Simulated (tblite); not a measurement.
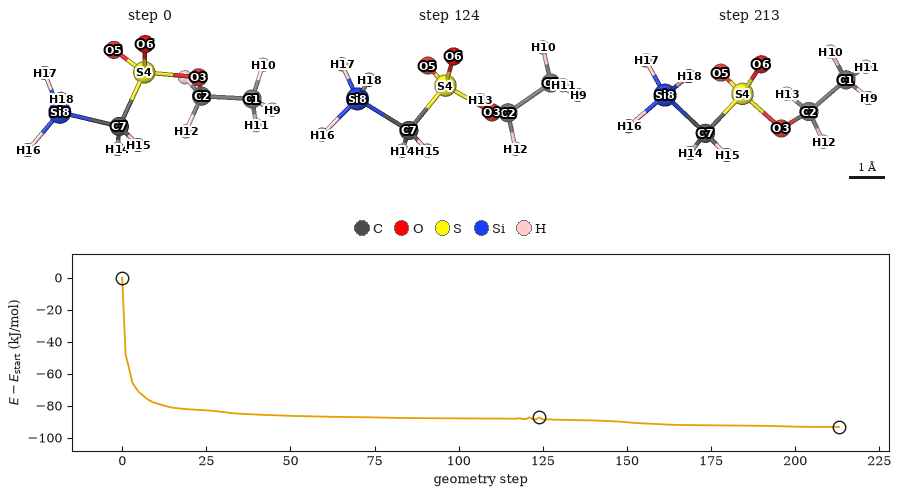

Frames of a relaxation of C₃H₁₀O₃SSi, marked on the history of the run. A ball-and-stick model, seen at a tilt.

All numbers below come from tblite 0.8.0, GFN2-xTB geometry optimisation, gas phase. 

> Describe the path.

Over 213 geometry steps the energy falls by 93.3 kJ/mol. The largest move after the best rigid fit is that of H11, 1.80 Å. By element the largest moves are H 1.80 Å, O 1.67 Å, S 0.80 Å, C 0.80 Å, Si 0.62 Å. Near-neighbour distances that change, for instance: S4–O6 1.511 → 1.432 Å, S4–O5 1.496 → 1.432 Å, O3–S4 1.679 → 1.620 Å, C2–O3 1.365 → 1.422 Å. Among the angles between lasting bonds that change: O3–S4–C7 112.2° → 99.8°, C7–Si8–H16 113.7° → 104.3°, O3–C2–H13 115.4° → 107.7°. Groups turn about C2–O3 by about 100°, O3–S4 by about 90°, C1–C2 by about 20°. From step 0 to 124: H11 moves most (1.20 Å), energy −87.3 kJ/mol. From step 124 to 213: H atoms move most (0.75 Å), energy −5.91 kJ/mol.

The GFN2-xTB geometry optimisation behind this (18 atoms in its input) took 3 s (wall time) on one thread of Arm Neoverse N1, with a peak memory of 0.18 GiB. The host was shared with other jobs.
